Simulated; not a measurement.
# WS: single-point calculation

- system: WS (Pm-3m, 2 atoms in the cell)
- method: DFT PBE, scalar-relativistic, plane waves, PAW, spin-polarised

The structure was built on a prototype by a generator; it need not be a known phase.

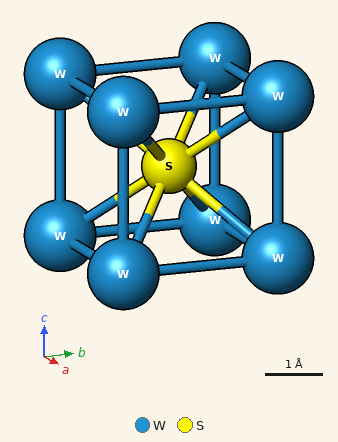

Figure 1. The structure as given in the input (ball-and-stick view of the cell of the calculation, seen slightly off an axis).

The input
```yaml
crystal:
  lattice:
    - [2.9344804412, 0.0, 0.0]
    - [0.0, 2.9344804412, 0.0]
    - [0.0, 0.0, 2.9344804412]
  atoms:
    - { symbol: W, position: [0.0, 0.0, 0.0], spin: 1.0 }
    - { symbol: S, position: [0.5, 0.5, 0.5] }
basis:
  ecutwfc: 420
kpoints:
  mp_grid: { grid: [6, 6, 6] }
hamiltonian:
  xc: pbe
scf:
  occupations: { method: gaussian, width: 0.1 }
  lower_state_search: "off"
output:
  forces: true
  stress: true
  eigenvalues: true
  populations: true
magnetization:
  spin_polarized: true
```

Machine: 1 thread of Intel Xeon @ 2.50GHz (Skylake/Cascade Lake), 32 GiB of memory available, shared host.

Run as:
```bash
dft run input.yaml --threads 1 --pin off --max-ram 2560MiB --backend cpu --events-out ev --progress --plain --runs-dir out
```

Log
```
Engine: dft, x86_64-unknown-linux-gnu
Pseudopotentials: kind: paw
Pseudopotential: W, paw, valence charge 14, recommended cutoff 420 eV (normal), W.paw
Pseudopotential: S, paw, valence charge 6, recommended cutoff 420 eV (normal), S.paw
Functional definition: PBE
  parameter kappa = 0.804
  parameter beta = 0.06672455060314922
  exchange = pbe_x(kappa = kappa, mu = beta*pi^2/3)
  correlation = pbe_c(beta = beta)
Crystal: 2 atoms, lattice volume = 25.269 Å³
Basis set: ecut = 420 eV, 485 PW (Γ), exchange–correlation on 40×40×40 points (8 copies of the dense FFT grid, shifted against one another)
Bands: 15, of which v1, the nominal top of the filled ones, is band 10 counted from 1 (9 counted from 0)
Symmetry: 48 space group operations
Space group: Pm-3m (ITA 221), of the structure as read, at distance tolerance 2.9e-5 Å
Magnetic group: BNS 221.92 (UNI 1594), of the structure as read, at distance tolerance 2.9e-5 Å
k-points: 20 of 216
Non-local potential: W, projectors of the file, l = 0: 3, l = 1: 2, l = 2: 2, l = 3: 1
Non-local potential: S, projectors of the file, l = 0: 2, l = 1: 2, l = 2: 2
PAW form: soft (Blöchl's): semilocal exchange-correlation on the pseudo side does not see the compensation charge
PAW one-centre angular grid: W, 590 points (default); XC on 64 Gauss nodes
PAW one-centre angular grid: S, 110 points (default); XC on 64 Gauss nodes
Initial density: superposition of atomic densities (chi_scale 0.1, normalization cell)
Starting moments: Σ|m| = 1 μB on 1 of 2 sites
Initial wavefunctions: pseudopotential atomic-orbital guess
Functional: x = pbe(κ = 0.804, μ = 0.2195149727645171), c = pbe(β = 0.06672455060314922)
iter 1 solved again at ethr=9.47e-4 eV; its pass at ethr=3.10e-3 eV (dr2=1.89e-1 eV) is discarded
SCF iter   1: F=—  HF=-11286.274393 eV  |F-HF|=—  |Δ(HF+E_count)|=         —  Δρ=4.57e-2 (↑4.57e-2 ↓3.50e-2)  dr2=1.91e-1  dr2_m=3.12e-1  M=0.111 μB ∫|m|=0.162 μB  β_m=0.30  ethr=9.47e-4  ⟨swp⟩=1.0  Hψ=4234  notcnv=0
preconditioner: auto → none  [insulator: Δε(μ)=0.277 eV  Ē_g=11.114 eV  σ=0.100 eV  W_gap=0.95  n_scr=6 (ndim 8)  ℏωp=25.6 eV  f_vac=0.000  D(μ)=0.19/eV (n_scr^D=0)  ε∞_Penn≈6.3]
SCF iter   2: F=—  HF=-11286.297167 eV  |F-HF|=—  |Δ(HF+E_count)|=   2.28e-2  Δρ=2.98e-2 (↑2.98e-2 ↓2.72e-2)  dr2=6.46e-2  dr2_m=1.58e-1  M=0.110 μB ∫|m|=0.143 μB  β_m=0.30  ethr=9.47e-4  ⟨swp⟩=2.1  Hψ=850  notcnv=0
SCF iter   3: F=—  HF=-11286.320274 eV  |F-HF|=—  |Δ(HF+E_count)|=   2.31e-2  Δρ=1.98e-2 (↑1.87e-2 ↓1.98e-2)  dr2=7.72e-3  dr2_m=8.10e-2  M=0.103 μB ∫|m|=0.124 μB  β_m=0.30  ethr=3.23e-4  ⟨swp⟩=3.0  Hψ=1126  notcnv=0
SCF iter   4: F=—  HF=-11286.336182 eV  |F-HF|=—  |Δ(HF+E_count)|=   1.59e-2  Δρ=1.43e-2 (↑1.31e-2 ↓1.43e-2)  dr2=1.17e-3  dr2_m=4.28e-2  M=0.092 μB ∫|m|=0.106 μB  β_m=0.30  ethr=3.86e-5  ⟨swp⟩=2.2  Hψ=835  notcnv=0
SCF iter   5: F=—  HF=-11286.343731 eV  |F-HF|=—  |Δ(HF+E_count)|=   7.55e-3  Δρ=1.00e-2 (↑1.00e-2 ↓9.98e-3)  dr2=3.23e-6  dr2_m=2.31e-2  M=0.080 μB ∫|m|=0.089 μB  β_m=0.30  ethr=5.84e-6  ⟨swp⟩=2.9  Hψ=1020  notcnv=0
SCF iter   6: F=—  HF=-11286.347895 eV  |F-HF|=—  |Δ(HF+E_count)|=   4.16e-3  Δρ=7.41e-3 (↑7.41e-3 ↓7.41e-3)  dr2=1.42e-6  dr2_m=1.27e-2  M=0.068 μB ∫|m|=0.075 μB  β_m=0.30  ethr=1.62e-8  ⟨swp⟩=3.1  Hψ=1161  notcnv=0
SCF iter   7: F=—  HF=-11286.350293 eV  |F-HF|=—  |Δ(HF+E_count)|=   2.40e-3  Δρ=5.55e-3 (↑5.55e-3 ↓5.55e-3)  dr2=1.37e-8  dr2_m=7.14e-3  M=0.057 μB ∫|m|=0.062 μB  β_m=0.30  ethr=7.11e-9  ⟨swp⟩=3.0  Hψ=1180  notcnv=0
Mixer restart at iter 7: flushing history
spin-set hold released at iteration 7 (site moments contracting): the magnetisation degrees of freedom join the quasi-Newton model from the next iteration; the mixer history was flushed
SCF iter   8: F=—  HF=-11286.351711 eV  |F-HF|=—  |Δ(HF+E_count)|=   1.42e-3  Δρ=4.20e-3 (↑4.20e-3 ↓4.20e-3)  dr2=2.12e-9  dr2_m=4.08e-3  M=0.048 μB ∫|m|=0.052 μB  β_m=0.65  ethr=6.83e-11  ⟨swp⟩=4.0  Hψ=1539  notcnv=0
SCF iter   9: F=—  HF=-11286.353995 eV  |F-HF|=—  |Δ(HF+E_count)|=   2.28e-3  Δρ=4.74e-4 (↑4.72e-4 ↓4.74e-4)  dr2=1.53e-8  dr2_m=5.19e-5  M=0.012 μB ∫|m|=0.012 μB  β_m=0.82  ethr=1.06e-11  ⟨swp⟩=5.8  Hψ=2001  notcnv=0
SCF iter  10: F=—  HF=-11286.354087 eV  |F-HF|=—  |Δ(HF+E_count)|=   9.25e-5  Δρ=1.87e-4 (↑1.87e-4 ↓1.82e-4)  dr2=6.23e-8  dr2_m=7.86e-6  M=0.005 μB ∫|m|=0.005 μB  β_m=0.91  ethr=1.06e-11  ⟨swp⟩=4.8  Hψ=1888  notcnv=0
SCF iter  11: F=—  HF=-11286.354104 eV  |F-HF|=—  |Δ(HF+E_count)|=   1.69e-5  Δρ=2.24e-5 (↑2.24e-5 ↓2.23e-5)  dr2=8.17e-7  dr2_m=1.10e-8  M=0.000 μB ∫|m|=0.000 μB  β_m=0.69  ethr=1.06e-11  ⟨swp⟩=7.2  Hψ=3187  notcnv=0
iter 12 did not close the SCF: its close was put off for a magnetic moment that had not settled (scf_convergence_deferred on its scf_iter line)
SCF iter  12: F=-11286.354104 eV  HF=-11286.354104 eV  |F-HF|=3.21e-9  |Δ(HF+E_count)|=   2.28e-7  Δρ=8.39e-6 (↑7.38e-6 ↓8.39e-6)  dr2=1.69e-8  dr2_m=1.23e-8  M=0.000 μB ∫|m|=0.000 μB  β_m=0.77  ethr=1.06e-11  ⟨swp⟩=1.6  Hψ=2206  notcnv=0
iter 13 did not close the SCF: its close was put off for a magnetic moment that had not settled (scf_convergence_deferred on its scf_iter line)
SCF iter  13: F=-11286.354104 eV  HF=-11286.354104 eV  |F-HF|=2.71e-10  |Δ(HF+E_count)|=   1.86e-8  Δρ=1.27e-6 (↑1.20e-6 ↓1.27e-6)  dr2=2.10e-10  dr2_m=3.13e-10  M=0.000 μB ∫|m|=0.000 μB  β_m=0.81  ethr=1.06e-11  ⟨swp⟩=1.4  Hψ=1806  notcnv=0
SCF iter  14: F=-11286.354104 eV  HF=-11286.354104 eV  |F-HF|=0.00e0  |Δ(HF+E_count)|=  4.95e-10  Δρ=1.81e-7 (↑1.29e-7 ↓1.81e-7)  dr2=8.40e-12  dr2_m=3.53e-12  M=0.000 μB ∫|m|=0.000 μB  ethr=1.05e-12  ⟨swp⟩=1.0  Hψ=1731  notcnv=0
WARN: the starting moments were not kept: the SCF closed with an absolute magnetisation of 1.2e-6 μB, where they sum to 1 μB in size (1 site). That is at most 0.1 of that sum. Measured as dr2_m measures the in/out step, that magnetisation stands 2.1e-13 eV from none, at or under the dr2_threshold of 1.0e-7 eV: it is no larger than a step whose dr2_m would equal this threshold. The system may hold no moment; this SCF shows only that its start led to no more than that. To try another start: raise the starting moments (crystal.atoms[].spin, magnetization.per_species, magnetization.initial_magnetization, or on a non-collinear deck that types none of these the spinor_matrix: blocks that start its atoms; where the total moment is fixed, keep their sum and leave initial_magnetization as it is; typed ones take the place of any that the run laid by itself, positive ones on a crystal's lanthanoids without a Hubbard term where scf.initial_density.shell_occupations: [] is typed) or, if the notice of its spin-set hold's release reads "site moments contracting" or "site moments show no strong build", lengthen the hold (scf.mixing.spin_hold: { on: { confirm: 4 } }). Each may lead to a state that holds a moment. A second SCF, from the converged charge density, with the starting moments and any scf.initial_density.shell_occupations laid on it anew, would have followed, and was not run: the deck does not ask for one (magnetization.retry_lost_moments is false, the default). To let it run, set magnetization.retry_lost_moments: true and run the deck again, where that key's refused combinations let it; where memory then withholds it, that run's warning says so.
SCF 1 converged in 14 iterations: F = -11286.354104 eV  dr2 = 8.40e-12
  greatest PAW one-centre occupation: 0.999 electrons in one spin orbital (limit 2), on the W atom at site 0 (counted from 0), in its partial waves of l = 0
```

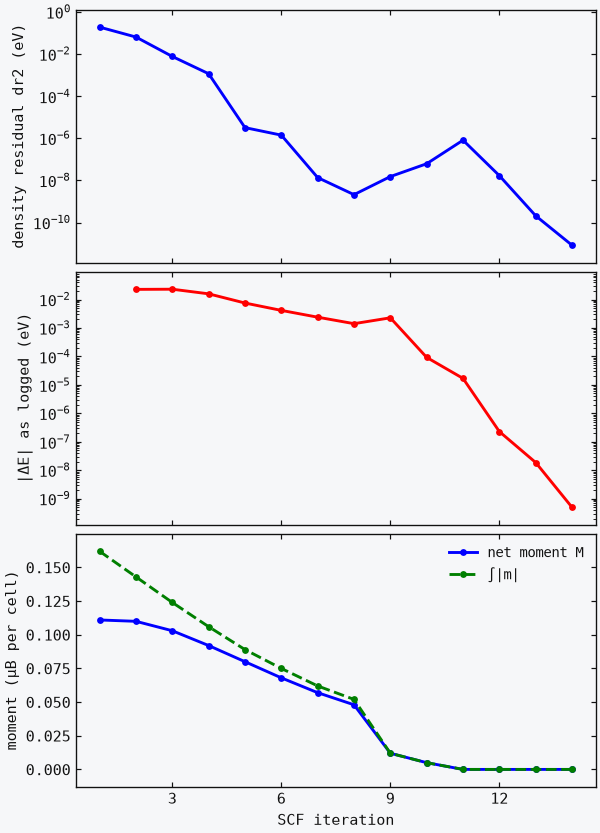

Figure 2. Convergence of the self-consistent field: density residual dr2, size of the energy change and magnetic moment against the SCF iteration. The residual falls unevenly and jumps up by a factor of two or more 3 times on the way down. The net moment goes from 0.1 to 0.0 μB per cell, and ∫|m| falls to zero.

```
SCF converged after 14 iterations
Magnetization: 0.0000 μB (10.0000 up, 10.0000 down)
Absolute magnetization: 0.0000 μB (∫|ρ↑−ρ↓|, with the PAW one-centre terms)
Spin contamination: 0.0000 ħ² per cell (⟨S²⟩ above its minimum at these occupations)
Per-site moments (μB) at R_I (Å): [(-2.974855577496501e-7, 1.0483005262074543), (4.91239109694758e-7, 1.0483005262074543)]
Free energy (F): -11286.354104 eV
Harris-Foulkes:  -11286.354104 eV  (|F-HF|=0.00e0)
Internal energy: -11286.347832 eV  (E = F + TS)
E sigma→0 (E₀):  -11286.350968 eV
Entropy (-TS):   -0.006272 eV (-3.136 meV/atom)
Fermi energy:    21.981160 eV
--- Per-component energies (eV) ---
  E_band       = -22.523164
  E_kinetic    = 570.349859
  E_local      = -658.059841  (includes V_loc(G=0)·N_el)
  E_nonlocal   = 29.354045
  E_hartree    = 249.700142
  E_xc         = -368.369850
  E_vxc        = -332.289925  (∫ρ·V_xc dr)
  E_paw        = -9163.729722  (= ΣΔE_a)
  E_vpaw       = -131.277489  (= ΣTr[D̂ρ^β])
  E_aug_tail   = -0.000048  (compensation charges beyond the density's cutoff)
  E_ewald      = -1945.592417
  E_smearing   = -0.006272  (= −TS)
  E_closure    = 0.000000  (closes the sum)
  Σ components = -11286.354104   (vs F -11286.354104, Δ=0.00e0)
--- Forces (eV/Å), atoms counted from 1 ---
  atom   1  W     -0.00000000     0.00000000     0.00000000
  atom   2  S      0.00000000    -0.00000000     0.00000000
  max |Σ_I F_I| component: 1.91e-30 eV/Å
--- Stress (GPa, compression-positive) ---
       21.525696      -0.000000       0.000000
       -0.000000      21.525696       0.000000
        0.000000       0.000000      21.525696
  P = ⅓ Tr σ = 21.5257 GPa (215.257 kbar)
--- Band table (eV; the first three rows and the last of 40) ---
  k-point 0 ↑: bands = ["-52.4373", "-16.5707", "-16.5707", "-16.5707", "3.5552", "16.7542", "16.7542", "18.9378", "18.9378", "18.9378", "23.1022", "23.1022", "23.1022", "25.1257", "31.4596"]
  k-point 1 ↑: bands = ["-52.4307", "-16.7129", "-16.5576", "-16.5576", "4.0464", "15.2401", "17.0517", "18.2651", "18.2651", "19.6422", "23.2803", "23.9372", "23.9372", "26.6594", "29.6177"]
  k-point 2 ↑: bands = ["-52.4173", "-16.9881", "-16.5314", "-16.5314", "5.2988", "12.3947", "17.2667", "17.2667", "17.7732", "22.3684", "23.6727", "25.6593", "25.6593", "26.9488", "28.1810"]
  k-point 19 ↓: bands = ["-52.3592", "-16.9527", "-16.9527", "-16.9527", "8.7867", "12.3115", "12.3115", "12.3115", "24.4359", "24.4359", "24.4359", "26.1027", "26.1027", "28.2338", "28.2338"]
--- Löwdin populations: 2 sites ---
  site symbol       q [e]    m [muB]
     0      W     13.8784    -0.0000
     1      S      5.8372     0.0000
  spilling = 0.014218 (of n_electrons = 20.000000)
```

File populations.tsv
```
# site	symbol	l	j	q_up	q_dn
# orbitals = lowdin
# n_electrons = 20.000000
# spilling = 0.014218
0	W	0_5S	-	0.987078	0.987078
0	W	0_6S	-	0.325148	0.325148
0	W	1_5P	-	2.996458	2.996458
0	W	2_5D	-	2.630520	2.630521
1	S	0_3S	-	0.809720	0.809720
1	S	1_3P	-	2.108895	2.108895
```

Results in brief

- outcome: converged
- space group (tolerance 0.01 Å): Pm-3m (221)
- electrons treated: 20
- free energy: −11286.3541 eV
- Fermi energy: 21.981 eV
- gap on the k-point mesh: none (metallic)
- net moment of the cell: 0.00 μB
- integrated absolute moment: 0.00 μB
- pressure: 21.53 GPa
- largest force (length of the vector): under 0.001 eV/Å
- wall time: 2.3 s
- peak memory: 0.33 GiB

Remarks

The program warns: some starting moments were not kept. Spin–orbit coupling is left out, which matters for W. The cell is under a pressure of 22 GPa at this level, so it is not at its equilibrium volume.
